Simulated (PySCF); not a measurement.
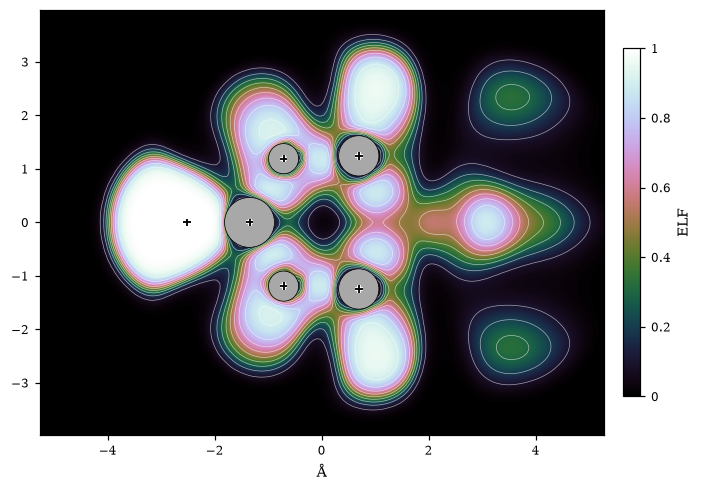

The ELF on a plane through atoms (crosses mark nuclei in the plane; grey discs cover the cores).

These are results of PBE0/pcSseg-1, SCF density, gas phase, non-relativistic (PySCF 2.14.0), not measurements.

Candidates:
A. C₄H₆BCl₃O₂ (SMILES ClC(Cl)(Cl)C1COBOC1)
B. Si₄
C. C₇H₉PS (SMILES C#CCP1(=S)CC=CC1)

Q: Which system is this?

A: Candidate A: C₄H₆BCl₃O₂ on the plane of atoms O7, B8 and H14, which holds C, O, B and H. B–O (1.35 Å): the ELF peaks at about 0.90 between the atoms; a polar covalent bond. C–O (1.41 Å): the ELF peaks at about 0.90 between the atoms, as expected for a polar covalent bond.

Time and hardware: 3 timed runs behind this (PBE0/pcSseg-1 NMR shielding) needed 6.2 to 78 s of wall time each, on one thread of Arm Neoverse N1 or Arm Neoverse V1. Shared hosts.
